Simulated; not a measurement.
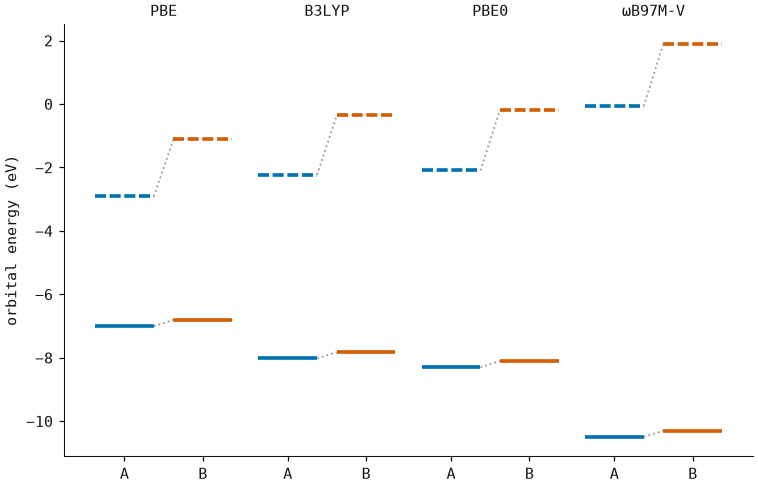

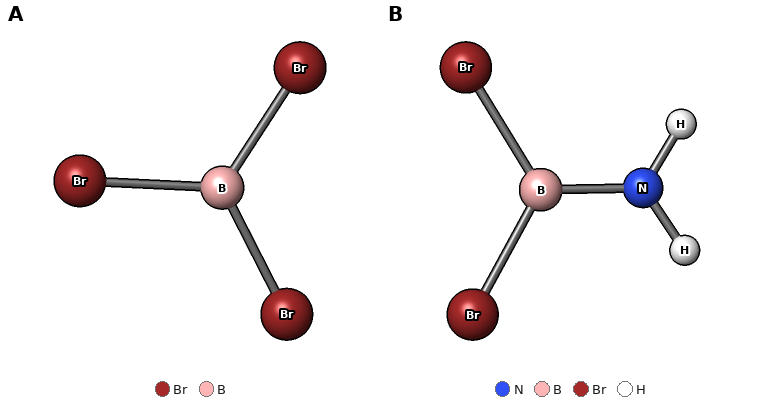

One change: A, BBr₃ (SMILES BrB(Br)Br), becomes B, BNH₂Br₂ (SMILES NB(Br)Br). Br on B is replaced by NH₂. HOMO (solid) and LUMO (dashed) computed in def2-TZVPP at PBE0-D4/def2-TZVP geometries, both minima by their frequencies, gas phase. Empty levels above zero depend strongly on the basis.

> What does the change do to HOMO and LUMO?

PBE: the HOMO rises by 0.19 eV, the LUMO rises by 1.80 eV, and the separation goes from 4.09 to 5.69 eV. B3LYP: the HOMO rises by 0.19 eV, the LUMO rises by 1.87 eV, and the separation goes from 5.79 to 7.47 eV. PBE0: the HOMO rises by 0.20 eV, the LUMO rises by 1.91 eV, and the separation goes from 6.21 to 7.92 eV. ωB97M-V: the HOMO rises by 0.19 eV, the LUMO rises by 1.96 eV, and the separation goes from 10.43 to 12.19 eV.

> Do the functionals agree on the effect?

They agree on the direction for both levels; the HOMO shift lies between 0.19 and 0.20 eV and the LUMO shift between 1.80 and 1.96 eV, while the separations themselves differ by up to 6.5 eV between functionals.
